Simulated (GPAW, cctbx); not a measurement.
# How far are the atoms of trigonal Te from free atoms?

Question: by how much does bonding change the X-ray structure factors of trigonal Te, how firmly does DFT give the change, and what does a routine refinement make of it?

The start was typed in with rough parameters and relaxed. All numbers below are calculated.

**1. Relax the structure**

The density hangs on the geometry, so cell and atoms are relaxed first, with the symmetry held. The cutoff is set higher than for the density because stress converges slowly with plane waves.

Settings: GPAW 26.7.0, PBE, 570 eV, 5×5×3 k-points (along the axes of the calculation cell), Fermi–Dirac width 0.05 eV, BFGS to 0.03 eV/Å.

```text
cell
1.0
     4.500000000    0.000000000    0.000000000
    -2.250000000    3.897114317    0.000000000
     0.000000000    0.000000000    5.950000000
Te
3
Direct
0.270000000 0.000000000 0.333333333
0.000000000 0.270000000 0.666666667
0.730000000 0.730000000 0.000000000
```

```console
$ OMP_NUM_THREADS=1 mpirun -n 8 gpaw python run.py > gpaw.log
```

```text
BFGS:    0       -9.616512        0.052787
BFGS:    1       -9.616574        0.044813
BFGS:    2       -9.616719        0.020587
cell  4.4991 4.4991 5.9402  90.00 90.00 120.00
volume 104.131 A^3, largest force 0.002 eV/A, largest stress 0.10 GPa
```

After 2 steps the volume has changed by -0.2 % and the energy by 0.000 eV; the largest stress left is 0.10 GPa. It took 17 s on 8 cores of Arm Neoverse N1 (shared host), peak memory 1.5 GiB.

Relaxed structure: P3_121 (no. 152), a = 4.4991 Å, b = 4.4991 Å, c = 5.9402 Å, α = 90.00°, β = 90.00°, γ = 120.00°.

```csv
atom,mult.,x,y,z
Te1,3,0.2695,0,1/3
```

**2. The all-electron density**

X-rays see the whole electron density, so the PAW density is rebuilt with its core regions. Subtracting spherical free atoms from the same code cancels the cores and leaves the deformation density Δρ, the part due to bonding.

Settings: PBE, 450 eV, 5×5×3 k-points (along the axes of the calculation cell), Fermi–Dirac width 0.05 eV; primitive cell of 3 atoms.

```console
$ OMP_NUM_THREADS=1 mpirun -n 8 gpaw python run.py > gpaw.log
```

```text
|iter:   1|       0s |   -9.616196 | -0.34 |       |
|iter:   2|       0s |   -9.624696 | -2.18 | -1.23 |
|iter:   3|       1s |   -9.604189 | -2.82 | -1.26 |
...
|iter:   6|       2s |   -9.604185c| -5.90 | -2.89 |
|iter:   7|       2s |   -9.604187c| -7.07 | -3.68 |
|iter:   8|       2s |   -9.604187c| -7.58c| -4.56c|
```

```text
grid (48, 48, 60)  electrons 156.000  moved by bonding 0.504 e
deformation density beyond 0.5 A of the nuclei: max 0.069, min -0.071 e/A^3
atom        x       y       z   Voronoi charge  moment
Te1    0.2695  0.0000  0.3333     -0.000       0.00
Te2    0.0000  0.2695  0.6667     -0.000       0.00
Te3    0.7305  0.7305  0.0000     -0.000       0.00
mean inner potential of superposed free atoms 15.131 V
total magnetic moment 0.000 muB
```

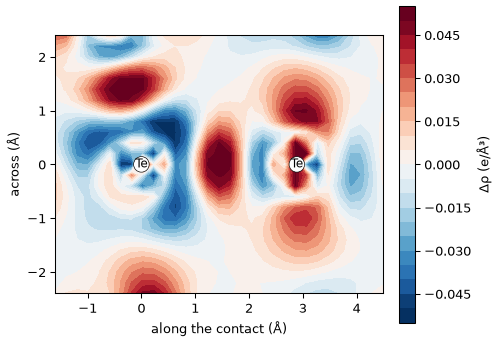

Deformation density in a plane through the shortest contact of the Te atom at the origin; red gains electrons, blue loses them.

Along the shortest contact from the Te atom at the map's origin, Te–Te at 2.89 Å, Δρ is +0.07 e/Å³ at the midpoint: a modest build-up. Point values carry grid noise of about 0.01 e/Å³. The run needed 8 iterations, 8.5 s.

**3. Structure factors**

The Fourier components of Δρ, added to those of the free atoms, give the static X-ray structure factors; the Mott–Bethe relation turns them into the Fourier components V of the potential that fast electrons feel.

```text
static structure factors of the conventional cell: F in electrons, V (Mott-Bethe) in volts
   h  k  l      d  |F| table  |F| free   |F| DFT   change   |V| free  |V| DFT  change %
   1  0  0  3.8963    34.999    35.018    34.991   -0.028     2.863    2.881      0.6
   1  0  1  3.2580   126.768   126.852   126.881    0.029     9.760    9.746     -0.1
   1  0 -1  3.2580    26.637    26.655    26.625   -0.029     2.051    2.065      0.7
   1  0  2  2.3621    24.425    24.441    24.554    0.113     1.622    1.594     -1.7
   1  0 -2  2.3621   116.240   116.317   116.293   -0.023     7.718    7.723      0.1
   1  1  0  2.2496   102.197   102.261   102.102   -0.159     6.606    6.642      0.5
   1  1  1  2.1037    44.606    44.630    44.661    0.031     2.775    2.770     -0.2
   0  0  3  1.9801   115.700   115.753   115.687   -0.066     6.946    6.957      0.2
   2  0  0  1.9482    36.054    36.070    36.109    0.039     2.143    2.137     -0.3
   2  0  1  1.8512    58.324    58.343    58.179   -0.164     3.360    3.385      0.7
   2  0 -1  1.8512    89.906    89.936    89.796   -0.140     5.180    5.201      0.4
   1  1  2  1.7933    42.075    42.086    41.921   -0.165     2.377    2.400      1.0
   1  0  3  1.7652    27.912    27.919    27.695   -0.224     1.561    1.592      2.0
   1  0 -3  1.7652    27.912    27.919    27.857   -0.061     1.561    1.570      0.5
```

The largest X-ray change is -0.22 e on 103, 0.8 % of |F|. For electrons V goes as (Z − F)/g², so a change of F counts against Z − F, which is small at low angle and wherever the atoms' terms cancel: |V| of 103 moves by +2.0 % (1.56 to 1.59 V) against -0.8 % in |F|. The last three rows still change by up to 0.22 e; the table stops while the angles are still low. The tabulated Hartree–Fock atoms differ from the free DFT atoms by up to 0.08 e, so the choice of reference atom matters too.

**4. Which functional?**

The same geometry is run with other functionals, to see whether the bonding signal is larger than the spread between approximations. Free atoms are LDA for LDA and PBE otherwise; meta-GGAs and hybrids keep PBE cores. Any other changed setting is in the row's label.

```csv
run,ΔF 112 (e),ΔF 201 (e),ΔF 110 (e),moved (e),time
PBE,-0.165,-0.164,-0.159,0.504,8.5 s
LDA,-0.153,-0.149,-0.153,0.470,13 s
RPBE,-0.171,-0.174,-0.168,0.534,12 s
r2SCAN,-0.198,-0.207,-0.193,0.562,27 s
PBE 300 eV,-0.164,-0.164,-0.159,0.503,10 s
PBE 650 eV,-0.165,-0.165,-0.159,0.506,16 s
PBE 2×2×2,-0.210,-0.223,-0.176,0.613,14 s
PBE 150 eV (unsound),-0.163,-0.163,-0.158,0.506,6.1 s
```

At the base's settings ΔF(112) spans -0.198 to -0.153 e, a spread of 27 % of the PBE value; over the three listed reflections the spread is at most 35 %, so the sign holds and the size hangs on the functional. The run marked unsound (cutoff far too low) misses ΔF(112) by 0.002 e. Times are from shared hosts.

**5. What a spherical-atom refinement makes of it**

Routine crystallography fits spherical atoms. To see the bias, intensities are simulated from tabulated atoms plus the DFT change ΔF, so that bonding alone can misfit (6860 reflections of the full sphere, merged to the counts below, to 0.4 Å, 1.5 % proportional noise plus counting noise, assumed isotropic U as listed, Δρ smeared by the mean U) and refined with cctbx over different ranges.

| range | data | R1 | GooF | U Te1 (true 0.0027) | largest shift (Å) | Δρ max, min (e/Å³) |
| --- | --- | --- | --- | --- | --- | --- |
| all data | 1151 | 0.0043 | 0.92 | 0.0027 | 0.0000 | 0.38, -0.39 |
| low resolution, d > 0.84 | 126 | 0.0031 | 0.89 | 0.0026 | 0.0000 | 0.12, -0.14 |
| high order, d < 0.75 | 982 | 0.0047 | 0.92 | 0.0027 | 0.0000 | 0.29, -0.28 |

With all data GooF is 0.92, so at this noise the bonding hardly shows; the top residual peak, near noise level, lies 0.90 Å from Te and 2.95 Å from Te. No U is off by more than 3 s.u. at low resolution.

**6. Answer**

Bonding moves 0.50 e in the primitive cell of trigonal Te and changes the structure factors of the conventional cell in the table above by at most 0.22 e (103, 0.8 %). The shortest bond, Te–Te, has Δρ = +0.07 e/Å³ at its midpoint. At the base's settings ΔF(112) spans -0.198 to -0.153 e, a spread of 27 % of the PBE value; over the three listed reflections the spread is at most 35 %, so the sign holds and the size hangs on the functional. With all data GooF is 0.92, so at this noise the bonding hardly shows. Limits: static density, frozen cores, no spin–orbit coupling.

[Outputs are excerpts: Python notices, other lines and further rows are left out; steps that failed or that the build refused (PBEsol, TPSS) are not shown.]

[Logs are printed without paths, hosts, clocks, repeated set-up lines and the standing remarks that a program may print on its own settings, such as how far it seeks lower states.]
